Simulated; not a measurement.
**I(V) of Au(111) / 4.5 Å / 5 layers Re(0001) / 4.5 Å / Au(111)**

Does scattering inside the middle film matter for Au(111) / 4.5 Å / 5 layers Re(0001) / 4.5 Å / Au(111)?

Program: an electronic-structure code. Level of theory: plane-wave DFT, PBE, PAW files; density and current solved under bias between two reservoirs (Landauer), atoms on ideal sites; PAW set soft_1. Results are calculated unless marked as measured.

### 1. Starting point

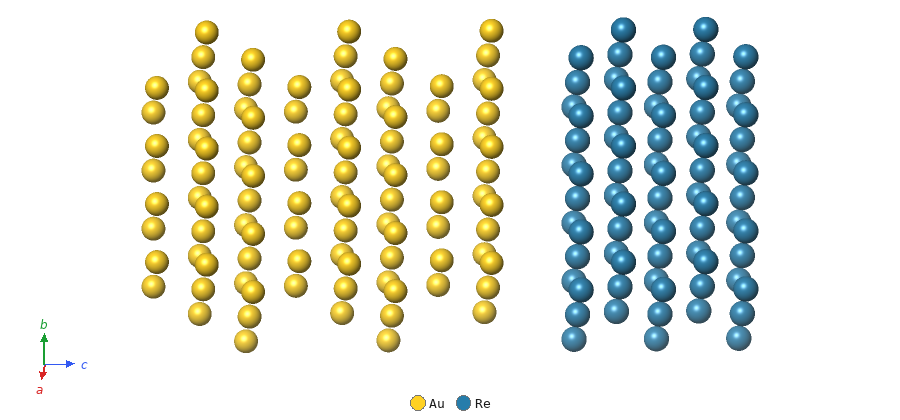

Start, viewed in part; gold yellow, rhenium blue. Drawn is a stretch of 29 Å of the 64 Å that the atoms span along c, seen along the normal of the bc plane, with neighbouring cells across it.

The cell holds 27 atoms: 22 Au and 5 Re. Its edges and angles: a = 2.884 Å, b = 2.884 Å, c = 78.264 Å, α = 90.0°, β = 90.0°, γ = 120.0°. It derives from Au and Re. Regions: left lead, 11 atoms (11 Au); right lead, 11 atoms (11 Au); film, 5 atoms (5 Re). Vacuum lies along c.

### 2. With a voltage probe of 25 meV

The density is solved on a 8×8 mesh with one point along the slab's normal, since vacuum closes the cell; the transmission takes a finer 14×14 mesh, because tunnelling weighs small parts of the zone. The current is taken at 300 K, and the energy step of 0.036 eV resolves that Fermi function; the density is filled with the wider smearing of 0.1 eV, which the coarser mesh needs. The outer part of each lead acts as a reservoir. The middle film gets a voltage probe: a level width of 0.025 eV and a Fermi level of its own, at which no net current enters it.

The input, input.yaml:

```yaml
crystal:
  lattice:
    - [2.8837582304, 0.0, 0.0]
    - [-1.4418791152, 2.4974078859, 0.0]
    - [0.0, 0.0, 78.2638265487]
  atoms:
    - { symbol: Au, position: [0.0, 0.0, 0.089441065] }
    - { symbol: Au, position: [0.3333333333, 0.6666666667, 0.1195262121] }
    - { symbol: Au, position: [0.6666666667, 0.3333333333, 0.1496113593] }
    - { symbol: Au, position: [0.0, 0.0, 0.1796965064] }
    - { symbol: Au, position: [0.3333333333, 0.6666666667, 0.2097816535] }
    - { symbol: Au, position: [0.6666666667, 0.3333333333, 0.2398668006] }
    - { symbol: Au, position: [0.0, 0.0, 0.2699519477] }
    - { symbol: Au, position: [0.3333333333, 0.6666666667, 0.3000370948] }
    - { symbol: Au, position: [0.6666666667, 0.3333333333, 0.3301222419] }
    - { symbol: Au, position: [0.0, 0.0, 0.360207389] }
    - { symbol: Au, position: [0.3333333333, 0.6666666667, 0.3902925362] }
    - { symbol: Re, position: [0.6666666667, 0.3333333333, 0.4477903637] }
    - { symbol: Re, position: [0.3333333333, 0.6666666667, 0.4738951818] }
    - { symbol: Re, position: [0.6666666667, 0.3333333333, 0.5] }
    - { symbol: Re, position: [0.3333333333, 0.6666666667, 0.5261048182] }
    - { symbol: Re, position: [0.6666666667, 0.3333333333, 0.5522096363] }
    - { symbol: Au, position: [0.0, 0.0, 0.6097074638] }
    - { symbol: Au, position: [0.3333333333, 0.6666666667, 0.639792611] }
    - { symbol: Au, position: [0.6666666667, 0.3333333333, 0.6698777581] }
    - { symbol: Au, position: [0.0, 0.0, 0.6999629052] }
    - { symbol: Au, position: [0.3333333333, 0.6666666667, 0.7300480523] }
    - { symbol: Au, position: [0.6666666667, 0.3333333333, 0.7601331994] }
    - { symbol: Au, position: [0.0, 0.0, 0.7902183465] }
    - { symbol: Au, position: [0.3333333333, 0.6666666667, 0.8203034936] }
    - { symbol: Au, position: [0.6666666667, 0.3333333333, 0.8503886407] }
    - { symbol: Au, position: [0.0, 0.0, 0.8804737879] }
    - { symbol: Au, position: [0.3333333333, 0.6666666667, 0.910558935] }
kpoints:
  mp_grid: { grid: [8, 8, 1] }
hamiltonian:
  xc: pbe
  pseudopotentials: { kind: paw, paw: { folder: soft_1 } }
scf:
  occupations: { method: fermi_dirac, width: 0.1 }
  max_iter: 80
output:
  current_voltage:
    leads: [[4, 5], [20, 21]]
    bias: [0.5]
    kmesh: [14, 14]
    de: 0.036
    electrode_ends: [10, 16]
    voltage_probe: { sites: [11, 15], broadening: 0.025 }
  write_potential: true
  write_density: true
  volumetric_format: npy
```

Command:

```console
dft run input.yaml --threads 4 --pin off --max-ram 15360MiB --backend cpu --events-out ev --progress --plain --runs-dir out
```

Numbers of over 12 decimals in the logs are rounded to 6 here.

The program printed:

```text
Engine: dft, x86_64-unknown-linux-gnu
Pseudopotentials: kind: paw
Pseudopotential: Au, paw, valence charge 19, recommended cutoff 420 eV (normal), soft_1/Au.paw
Pseudopotential: Re, paw, valence charge 15, recommended cutoff 420 eV (normal), soft_1/Re.paw
Functional definition: PBE
  parameter kappa = 0.804
  parameter beta = 0.066725
  exchange = pbe_x(kappa = kappa, mu = beta*pi^2/3)
  correlation = pbe_c(beta = beta)
Crystal: 27 atoms, lattice volume = 563.650 Å³
Basis set: ecut = 420 eV, 10989 PW (Γ)
Bands: 296, of which v1, the nominal top of the filled ones, is band 247 counted from 1 (246 counted from 0)
Symmetry: 6 space group operations
Space group: P3m1 (ITA 156), of the structure as read, at distance tolerance 8.3e-5 Å
k-points: 10 of 64 (time reversal used)
Non-local potential: Au, projectors of the file, l = 0: 3, l = 1: 2, l = 2: 2, l = 3: 1
Non-local potential: Re, projectors of the file, l = 0: 3, l = 1: 2, l = 2: 2, l = 3: 1
PAW form: soft (Blöchl's): semilocal exchange-correlation on the pseudo side does not see the compensation charge
PAW one-centre angular grid: Au, 590 points (default); XC on 64 Gauss nodes
PAW one-centre angular grid: Re, 590 points (default); XC on 64 Gauss nodes
Initial wavefunctions: pseudopotential atomic-orbital guess
Functional: x = pbe(κ = 0.804, μ = 0.219515), c = pbe(β = 0.066725)
SCF iter   1: F=—  HF=-343689.786934 eV  |F-HF|=—  |Δ(HF+E_count)|=         —  Δρ=8.71e-2  dr2=5.06e3  ethr=3.10e-3  ⟨swp⟩=6.2  Hψ=11125  notcnv=0  defer=117
preconditioner: auto → LDOS  [metal: Δε(μ)=0.058 eV  Ē_g=8.238 eV  σ=0.100 eV  W_gap=0.14  n_scr=204 (ndim 8)  ℏωp=26.0 eV  f_vac=0.178  D(μ)=14.49/eV (n_scr^D=52)  β→1.0]
SCF iter   2: F=—  HF=-343675.738903 eV  |F-HF|=—  |Δ(HF+E_count)|=    1.40e1  Δρ=6.06e-2  dr2=1.34e2  ethr=3.10e-3  ⟨swp⟩=3.0  Hψ=6355  notcnv=0  defer=245
SCF iter   3: F=—  HF=-343669.139003 eV  |F-HF|=—  |Δ(HF+E_count)|=    6.60e0  Δρ=2.19e-2  dr2=2.03e2  ethr=3.10e-3  ⟨swp⟩=3.0  Hψ=6115  notcnv=1  defer=272
SCF iter   4: F=—  HF=-343668.166627 eV  |F-HF|=—  |Δ(HF+E_count)|=   9.72e-1  Δρ=8.07e-3  dr2=2.06e0  ethr=3.10e-3  ⟨swp⟩=2.1  Hψ=3786  notcnv=0  defer=263
SCF iter   5: F=—  HF=-343668.069495 eV  |F-HF|=—  |Δ(HF+E_count)|=   9.71e-2  Δρ=2.09e-3  dr2=6.31e-1  ethr=4.18e-4  ⟨swp⟩=1.8  Hψ=3289  notcnv=0  defer=263
SCF iter   6: F=—  HF=-343668.066612 eV  |F-HF|=—  |Δ(HF+E_count)|=   2.88e-3  Δρ=1.22e-3  dr2=8.87e-2  ethr=1.28e-4  ⟨swp⟩=1.9  Hψ=3187  notcnv=0  defer=263
SCF iter   7: F=—  HF=-343668.065076 eV  |F-HF|=—  |Δ(HF+E_count)|=   1.54e-3  Δρ=9.09e-4  dr2=1.46e-1  ethr=1.80e-5  ⟨swp⟩=2.0  Hψ=3804  notcnv=0  defer=263
SCF iter   8: F=—  HF=-343668.064438 eV  |F-HF|=—  |Δ(HF+E_count)|=   6.38e-4  Δρ=4.52e-4  dr2=1.10e-1  ethr=1.80e-5  ⟨swp⟩=1.8  Hψ=3106  notcnv=0  defer=263
SCF iter   9: F=—  HF=-343668.064151 eV  |F-HF|=—  |Δ(HF+E_count)|=   2.88e-4  Δρ=7.81e-5  dr2=6.37e-4  ethr=1.80e-5  ⟨swp⟩=1.5  Hψ=2977  notcnv=0  defer=263
SCF iter  10: F=—  HF=-343668.064025 eV  |F-HF|=—  |Δ(HF+E_count)|=   1.25e-4  Δρ=2.26e-5  dr2=1.56e-5  ethr=1.29e-7  ⟨swp⟩=2.0  Hψ=3806  notcnv=0  defer=263
SCF iter  11: F=—  HF=-343668.065086 eV  |F-HF|=—  |Δ(HF+E_count)|=   1.06e-3  Δρ=8.20e-6  dr2=2.17e-5  ethr=3.16e-9  ⟨swp⟩=2.0  Hψ=4141  notcnv=0  defer=263
SCF iter  12: F=—  HF=-343668.065086 eV  |F-HF|=—  |Δ(HF+E_count)|=   5.41e-9  Δρ=2.53e-6  dr2=1.26e-7  ethr=3.16e-9  ⟨swp⟩=1.0  Hψ=2697  notcnv=0  defer=263
SCF iter  13: F=-343668.065086 eV  HF=-343668.065086 eV  |F-HF|=1.48e-8  |Δ(HF+E_count)|=   2.71e-8  Δρ=1.04e-6  dr2=1.96e-8  ethr=2.03e-11  ⟨swp⟩=13.3  Hψ=12480  notcnv=0
SCF 1 converged in 13 iterations: F = -343668.065086 eV  dr2 = 1.96e-8
  greatest PAW one-centre occupation: 1.000 electrons in one spin orbital (limit 2), on the Au atom at site 16 (counted from 0), in its partial waves of l = 0
bias +0 V, iteration  1: dr2 2.08e-1 eV, mean Fermi level 15.8101 eV
bias +0 V, iteration  2: dr2 4.16e-3 eV, mean Fermi level 15.8057 eV
bias +0 V, iteration  3: dr2 7.84e-4 eV, mean Fermi level 15.8119 eV
bias +0 V, iteration  4: dr2 1.43e-5 eV, mean Fermi level 15.8102 eV
bias +0 V, iteration  5: dr2 1.16e-6 eV, mean Fermi level 15.8107 eV
bias +0 V, iteration  6: dr2 1.50e-7 eV, mean Fermi level 15.8108 eV
bias +0 V, iteration  7: dr2 2.66e-8 eV, mean Fermi level 15.8109 eV
transmission: 125 of 1248 steps passed
transmission: 250 of 1248 steps passed
[...]
transmission: 1248 of 1248 steps passed
bias +0.5 V, iteration  1: dr2 1.51e2 eV, mean Fermi level 15.8215 eV
bias +0.5 V, iteration  2: dr2 1.78e1 eV, mean Fermi level 15.8145 eV
bias +0.5 V, iteration  3: dr2 1.81e-1 eV, mean Fermi level 15.8091 eV
bias +0.5 V, iteration  4: dr2 5.40e-4 eV, mean Fermi level 15.8104 eV
bias +0.5 V, iteration  5: dr2 1.69e-4 eV, mean Fermi level 15.8098 eV
bias +0.5 V, iteration  6: dr2 3.33e-5 eV, mean Fermi level 15.8101 eV
bias +0.5 V, iteration  7: dr2 2.75e-6 eV, mean Fermi level 15.8100 eV
bias +0.5 V, iteration  8: dr2 2.99e-7 eV, mean Fermi level 15.8100 eV
bias +0.5 V, iteration  9: dr2 2.79e-8 eV, mean Fermi level 15.8100 eV
transmission: 128 of 1272 steps passed
transmission: 256 of 1272 steps passed
[...]
transmission: 1272 of 1272 steps passed
bias +0.5 V, iteration  1: dr2 5.26e-1 eV, mean Fermi level 15.8213 eV
bias +0.5 V, iteration  2: dr2 6.04e-3 eV, mean Fermi level 15.8129 eV
bias +0.5 V, iteration  3: dr2 3.29e-3 eV, mean Fermi level 15.8140 eV
bias +0.5 V, iteration  4: dr2 4.07e-5 eV, mean Fermi level 15.8132 eV
bias +0.5 V, iteration  5: dr2 8.35e-6 eV, mean Fermi level 15.8133 eV
bias +0.5 V, iteration  6: dr2 2.18e-7 eV, mean Fermi level 15.8132 eV
bias +0.5 V, iteration  7: dr2 1.37e-8 eV, mean Fermi level 15.8132 eV
transmission: 128 of 1272 steps passed
transmission: 256 of 1272 steps passed
[...]
transmission: 1272 of 1272 steps passed
bias +0.5 V, iteration  1: dr2 1.14e-1 eV, mean Fermi level 15.8080 eV
bias +0.5 V, iteration  2: dr2 2.80e-3 eV, mean Fermi level 15.8116 eV
bias +0.5 V, iteration  3: dr2 8.41e-4 eV, mean Fermi level 15.8113 eV
bias +0.5 V, iteration  4: dr2 1.86e-5 eV, mean Fermi level 15.8117 eV
bias +0.5 V, iteration  5: dr2 2.20e-6 eV, mean Fermi level 15.8116 eV
bias +0.5 V, iteration  6: dr2 3.48e-8 eV, mean Fermi level 15.8117 eV
transmission: 128 of 1272 steps passed
transmission: 256 of 1272 steps passed
[...]
transmission: 1272 of 1272 steps passed
WARN: The output density's exchange-correlation potential varies sharply where the density is thin. Do not read a vacuum level from v_tot or v_xc, or from such a field of the output density. On a cell that repeats whose density bears no net charge and no dipole along the vacuum's axis use v_es (v_loc + v_h of the components); under efield.dipole_correction with no amplitude use v_es + v_field, which holds any externa [...]
SCF converged after 13 iterations
Free energy (F): -343668.065086 eV
Harris-Foulkes:  -343668.065086 eV  (|F-HF|=1.48e-8)
Internal energy: -343667.544554 eV  (E = F + TS)
E sigma→0 (E₀):  -343667.804820 eV
Entropy (-TS):   -0.520532 eV (-19.279 meV/atom)
Fermi energy:    15.803683 eV
--- Per-component energies (eV) ---
  E_band       = -7516.215910
  E_kinetic    = 15327.436914
  E_local      = -658163.235925  (includes V_loc(G=0)·N_el)
  E_nonlocal   = 2561.978748
  E_hartree    = 324715.162613
  E_xc         = -6515.729898
  E_vxc        = -7198.049780  (∫ρ·V_xc dr)
  E_paw        = -257619.735375  (= ΣΔE_a)
  E_vpaw       = -9474.670654  (= ΣTr[D̂ρ^β])
  E_aug_tail   = 0.037734  (compensation charges beyond the density's cutoff)
  E_ewald      = 236026.540634
  E_smearing   = -0.520532  (= −TS)
  E_closure    = 0.000000  (closes the sum)
  Σ components = -343668.065086   (vs F -343668.065086, Δ=0.00e0)
--- Band table (eV; the first three rows and the last of 10) ---
  k-point 0: bands = [... 243 lower, 13.8203, 13.8203, 13.9050, 13.9343, 14.0740, 14.0740, 14.2337, 14.3568, ... 45 higher]
  k-point 1: bands = [... 243 lower, 14.0220, 14.0609, 14.2488, 14.4144, 14.5055, 14.5171, 14.5438, 14.6562, ... 45 higher]
  k-point 2: bands = [... 243 lower, 14.3883, 14.4054, 14.4572, 14.7357, 15.0347, 15.1047, 15.1577, 15.2372, ... 45 higher]
  k-point 9: bands = [... 243 lower, 17.9220, 17.9223, 18.0266, 18.0548, 18.1682, 18.1684, 18.2440, 18.2457, ... 45 higher]
--- Current–voltage curve ---
  leads      : [4, 5] from 7.00 to 30.55 and [20, 21] from 47.72 to 71.26 Å, reservoirs outside 21.98 and 56.28
  electrodes : end at 30.55 and 47.72 Å
  density    : 317 bands, filled at a thermal energy of 1.000e-1 eV; current at 300 K
  bias (V)   current (A)   every other point   every other energy   edges, levels   drop (V)   electrons moved   misfit (meV)   iterations
        +0      0.0000e0            0.0000e0             0.0000e0        0.0000e0     +0.000            0.00e0           48.8   7
      +0.5     2.4571e-6           2.5474e-6            2.4595e-6      1.0432e-12     +0.467           4.27e-3           50.2   22
  At 0 V the conductance is 4.0214e-6 S, 5.5838e13 S/m².
```

Elapsed: 4.3 min, on 4 threads of Intel Xeon 6975P-C (Granite Rapids), shared host; peak memory 4.1 GiB.

This step gave:

```yaml
free_energy: -343668.0651 eV
energy_at_zero_smearing: -343667.8048 eV
fermi_energy: 15.80 eV
conductance_at_0_v: 5.58e13 S/m²
conductance_at_0_v_per_cell: 0.05190 G₀
current_at_0p5_v: 2.46e-6 A
voltage_drop_at_0p5_v: 0.4671 V
cell_area: 7.202 Å²
i_v_at_the_lowest_positive_bias_per_cell: 0.06343 G₀
```

Cell area 7.202 Å². Table of current through one cell, I by bias:

```csv
bias (V),"current through one cell, I (μA)"
0.000,0
0.500,2.46
```

Curves for up to five of the biases; the window between the two Fermi levels is ±V/2. Transmission per spin, zone mean against energy, zero at the mean Fermi level; read off at these points:

```csv
energy (eV),0 V,0.5 V
-0.540,-,0.0588
-0.468,-,0.0394
-0.396,-,0.0310
-0.360,-,0.0332
-0.288,0.0393,0.0205
-0.216,0.0319,0.0226
-0.144,0.0118,0.00827
-0.108,0.0111,0.0155
-0.036,0.0220,0.0240
0.000,0.0280,0.0291
0.036,0.0315,0.0327
0.108,0.0455,0.0498
0.144,0.0580,0.0618
0.216,0.0688,0.0672
0.288,0.0703,0.0679
0.360,-,0.0736
0.396,-,0.0820
0.468,-,0.0951
0.540,-,0.0849
```

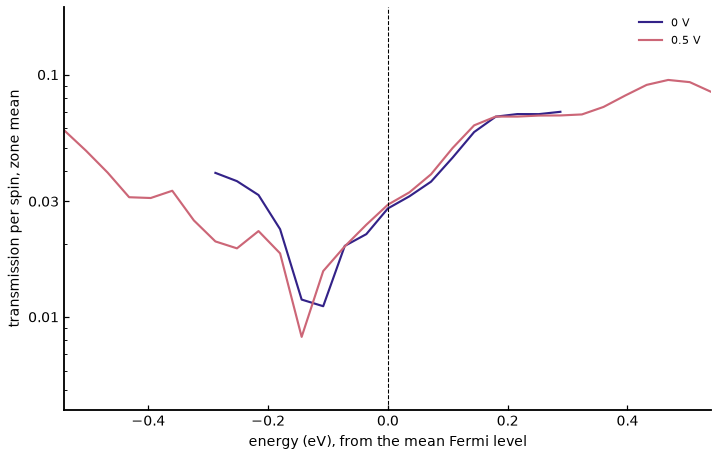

Transmission per spin, zone mean, plotted against energy.

Table of open channels of the leads at 0 V, zone mean by energy, zero at the Fermi level:

```csv
energy (eV),channels left,channels right
-0.288,0.781,0.781
-0.252,0.842,0.842
-0.216,0.842,0.842
-0.180,0.842,0.842
-0.144,0.811,0.811
-0.108,0.811,0.811
-0.072,0.811,0.811
-0.036,0.811,0.811
0.000,0.811,0.811
0.036,0.811,0.811
0.072,0.811,0.811
0.108,0.811,0.811
0.144,0.811,0.811
0.180,0.811,0.811
0.216,0.811,0.811
0.252,0.811,0.811
0.288,0.811,0.811
```

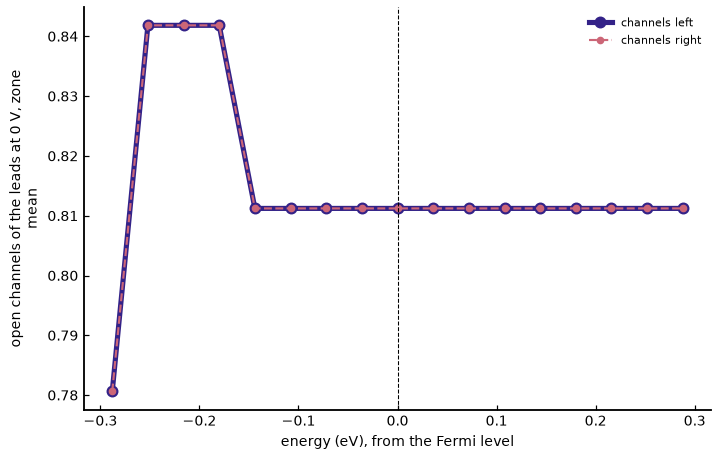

Open channels of the leads at 0 V, zone mean against energy.

The Hartree potential energy less that at 0 V, planar mean, 0.5 V by z:

```csv
z (Å),"Hartree potential energy less that at 0 V, planar mean, 0.5 V (eV)"
0,-7.2e-4
5,0.219
10,0.248
15,0.240
20,0.233
25,0.234
30,0.231
35,-0.0111
40,-0.0137
45,-0.0392
50,-0.241
55,-0.235
60,-0.235
65,-0.242
70,-0.245
75,-0.147
```

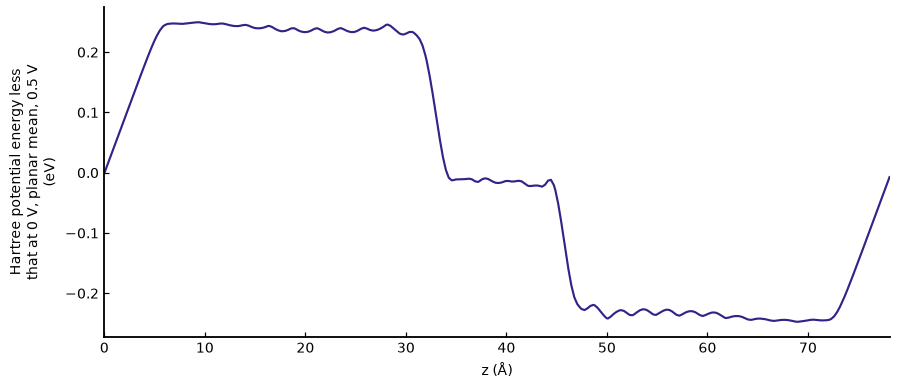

Hartree potential energy less that at 0 V, planar mean, 0.5 V against z.

The biased cycles converged, and the potential of a lead differs from one period to the next by at most 50 meV, more than the few hundredths of an eV wanted.

By hand: at 0.5 V the transmission averages 0.0350 per spin between −V/2 and V/2, so I ≈ G0 T V = 7.748×10⁻⁵ S × 0.0350 × 0.5 V = 1.4e-6 A, against 2.5e-6 A from the program's sum. The listed transmission is the coherent part alone; the rest of the current passes by way of the voltage probe.

[end of part 1 of 2]

[Logs are printed without paths, hosts, clocks, repeated set-up lines and the standing remarks that a program may print on its own settings, such as how far it seeks lower states.]

[Hosts, paths, dates, database ids (printed as entryN), source tags and the programs' standing remarks are cut or masked in the printed files.]
